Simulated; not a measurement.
# Scatterers in a linear C chain, part 5 of 5

Aim: how strongly do single defects scatter electrons in this chain?

DFT PBE, plane waves, PAW; relaxation of a chain's period (the session's first sound run).

So far, transmission at the energy nearest the Fermi level, one spin: step 4 (the open system, 16 atoms, defect one atom moved sideways, not relaxed) 1.65; step 7 (transmission, 18 atoms, defect HH set into the chain) 0.0282; step 10 (transmission between the leads, 17 atoms, defect Cl placed at the side, top site) 1.07.

### 12. A repeat with changed settings: hamiltonian.dispersion = "d3bj"

This step: DFT PBE, plane waves, PAW; transmission of a junction in a chain; changed: hamiltonian.dispersion = "d3bj".

System of this step: linear C chain, one atom moved sideways, not relaxed. The cell holds 16 atoms: 16 C. Its edges and angles: a = 7.500 Å, b = 7.500 Å, c = 20.520 Å, α = 90.0°, β = 90.0°, γ = 90.0°. Regions: held atoms, 8 atoms (8 C); free atoms, 8 atoms (8 C). Vacuum lies along a and b. The structure's axis is c.

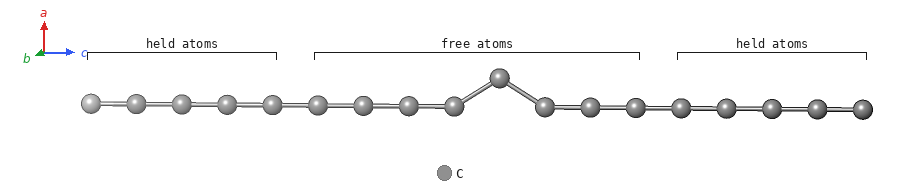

The cell of this step (carbon grey). Some periodic images of atoms are drawn too.

The atoms of the transmission run (one atom moved sideways, not relaxed) are kept and the input is varied, to see whether the result depends on it. The ELF is not written this time.

input.yaml

```yaml
crystal:
  lattice:
    - [7.5, 0.0, 0.0]
    - [0.0, 7.5, 0.0]
    - [0.0, 0.0, 20.5202488107]
  atoms:
    - { symbol: C, position: [0.5, 0.5, 0.0] }
    - { symbol: C, position: [0.5, 0.5, 0.0625] }
    - { symbol: C, position: [0.5, 0.5, 0.125] }
    - { symbol: C, position: [0.5, 0.5, 0.1875] }
    - { symbol: C, position: [0.5, 0.5, 0.25] }
    - { symbol: C, position: [0.5, 0.5, 0.3125] }
    - { symbol: C, position: [0.5, 0.5, 0.375] }
    - { symbol: C, position: [0.5, 0.5, 0.4375] }
    - { symbol: C, position: [0.606666667, 0.5, 0.5] }
    - { symbol: C, position: [0.5, 0.5, 0.5625] }
    - { symbol: C, position: [0.5, 0.5, 0.625] }
    - { symbol: C, position: [0.5, 0.5, 0.6875] }
    - { symbol: C, position: [0.5, 0.5, 0.75] }
    - { symbol: C, position: [0.5, 0.5, 0.8125] }
    - { symbol: C, position: [0.5, 0.5, 0.875] }
    - { symbol: C, position: [0.5, 0.5, 0.9375] }
kpoints:
  mp_grid: { grid: [1, 1, 6] }
scf:
  occupations: { method: fermi_dirac, width: 0.05 }
hamiltonian:
  xc: pbe
  dispersion: d3bj
output:
  transmission:
    e_range: [-2, 2]
    de: 0.035
    kmesh: [1, 1]
    reduced_basis: true
    leads: [[15, 0]]
  dos: { projected: true, e_range: [-4, 3] }
  write_potential: true
  write_density: true
  volumetric_format: npy
```

Command:

```
dft run input.yaml --threads 4 --pin off --max-ram 8192MiB --backend cpu --events-out ev --progress --plain --runs-dir out
```

Numbers of over 12 decimals in the logs are rounded to 6 here.

Log:

```text
[...]
Crystal: 16 atoms, lattice volume = 1154.264 Å³
Basis set: ecut = 420 eV, 22613 PW (Γ)
Bands: 48, of which v1, the nominal top of the filled ones, is band 32 counted from 1 (31 counted from 0)
Symmetry: 4 space group operations
[...]
k-points: 4 of 6
[...]
SCF iter   1: F=—  HF=-3997.272237 eV  |F-HF|=—  |Δ(HF+E_count)|=         —  Δρ=3.77e-3  dr2=1.40e-1  ethr=1.77e-3  ⟨swp⟩=12.8  Hψ=1320  notcnv=0  defer=16
[...]
SCF iter   7: F=-3997.275232 eV  HF=-3997.275232 eV  |F-HF|=5.15e-8  |Δ(HF+E_count)|=   1.16e-6  Δρ=1.77e-6  dr2=3.00e-8  ethr=1.56e-10  ⟨swp⟩=23.5  Hψ=1230  notcnv=0
SCF 1 converged in 7 iterations: F = -3997.275232 eV  dr2 = 3.00e-8
[...]
transmission: 26 of 156 steps passed
transmission: 52 of 156 steps passed
[...]
transmission: 156 of 156 steps passed
[...]
SCF converged after 7 iterations
Free energy (F): -3997.275232 eV
[...]
Internal energy: -3997.247042 eV  (E = F + TS)
E sigma→0 (E₀):  -3997.261137 eV
Entropy (-TS):   -0.028190 eV (-1.762 meV/atom)
Fermi energy:    -3.883527 eV
[...]
--- Band table (eV) ---
  k-point 0: bands = [... 28 lower, -6.0470, -5.8425, -4.3279, -3.9240, -3.8041, -3.7442, -2.1238, -1.2734, ... 12 higher]
  k-point 1: bands = [... 28 lower, -5.8205, -5.6274, -4.5236, -4.1780, -3.7283, -3.3562, -2.2454, -1.5841, ... 12 higher]
  k-point 2: bands = [... 28 lower, -5.5312, -5.3039, -4.8252, -4.5622, -3.4379, -2.9289, -2.4889, -2.0260, ... 12 higher]
  k-point 3: bands = [... 28 lower, -5.3286, -5.0347, -5.0193, -4.8657, -3.2766, -2.6390, -2.5548, -2.4072, ... 12 higher]
--- Transmission ---
  basis      : 497 plane waves across, 26 finite elements along
  points     : 1, standing for a mesh of 1 x 1
[...]
filled         : 62.4 meV over the level at which it is neutral
    channels       : 2.000000e0 a spin
[...]
junction   : crystal 0 to crystal 0, 0.11 to 19.35 Å
    transmission   : 1.652447e0 a spin
[...]
conductance    : 2.2748e14 S/m² at 300 K (2.2747e14 on every other energy)
[...]
resistance     : 7.6604e-4 Ω µm² beyond half of each lead's own
```

Wall time 15 s (4 threads of Arm Neoverse V2, shared host); peak memory 1.2 GiB; 48 s of CPU time.

Numbers from this step:

| Quantity | Value |
| --- | --- |
| energy at zero smearing | -3997.2611 eV |
| transmission at the energy nearest the Fermi level, one spin | 1.652 |
| step of the lead's Hamiltonian | 9.3 meV |
| conductance of the junction | 1.651 G₀ |

Transmission, one spin against energy, zero at the Fermi level:

```
energy (eV)  transmission, one spin
    -2.0000                    1.73
    -1.7550                    1.74
    -1.5100                    1.74
    -1.2650                    1.74
    -0.9850                    1.74
    -0.7400                    1.73
    -0.4950                    1.71
    -0.2500                    1.69
    -0.0050                    1.65
     0.2400                    1.61
     0.4850                    1.56
     0.7650                    1.50
     1.0100                    1.44
     1.2550                    1.38
     1.5000                    1.32
     1.7450                    1.25
```

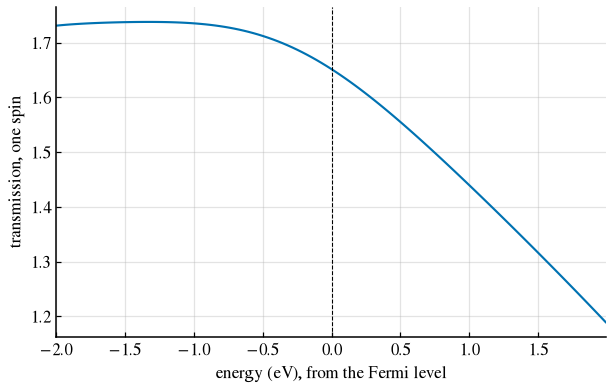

Transmission, one spin, plotted against energy.

The open channels of the lead, one spin stays at 2 for energy from -2 to 1.99 eV.

It took 15 s against 16 s for the run it varies, and the conductance is 1.65 G₀ against 1.65 G₀.

The transmission at the energy nearest the Fermi level, one spin, channels at the energy nearest the Fermi level, one spin, step of the lead's Hamiltonian and conductance of the junction stay within 0.2 % plus 0.001 of the run it varies.

### 13. What came out

```json
{
 "conductance of the perfect wire": "2.00 G₀",
 "conductance, one atom moved sideways, not relaxed": "1.65 G₀",
 "thermopower, one atom moved sideways, not relaxed": "0.717 μV/K",
 "conductance, HH set into the chain": "0.0283 G₀",
 "thermopower, HH set into the chain": "-2.47 μV/K",
 "conductance, Cl placed at the side, top site": "1.07 G₀",
 "thermopower, Cl placed at the side, top site": "-0.176 μV/K"
}
```

In words: The lowest conductance comes with HH set into the chain (0.0283 G₀) and the highest with one atom moved sideways, not relaxed (1.65 G₀). With one atom moved sideways, not relaxed, 83 % of the conductance of that run's own lead (2.00 G₀) is left. With HH set into the chain, 1 % of the conductance of that run's own lead (2.00 G₀) is left, so it blocks most of the current. With Cl placed at the side, top site, 53 % of the conductance of that run's own lead (2.00 G₀) is left. Transport is coherent and elastic here: the atoms are frozen, so scattering by vibrations plays no part. Adsorbates are named by the site where they were placed; the distances after each relaxation show where they ended. The free region is short: held atoms still bear up to 4.6 eV/Å after a relaxation, and in that cell it isn't centred on the defect. The adsorbed Cl moved by 1.0 Å in the relaxation, so the site named is where it was put. A cell with an odd number of electrons ran without spin; a level of the scatterer near the Fermi level could split if spin were allowed. The program marked the mesh across the current as unconverged: one point across may be too few, as where atoms come near their images or a face has no vacuum. The lead's cell of one atom keeps the chain straight and evenly spaced; a zigzag or dimerised form may lie lower.

[Logs are printed without paths, hosts, clocks, repeated set-up lines and the standing remarks that a program may print on its own settings, such as how far it seeks lower states.]

[Hosts, paths, dates, database ids (printed as entryN), source tags and the programs' standing remarks are cut or masked in the printed files.]
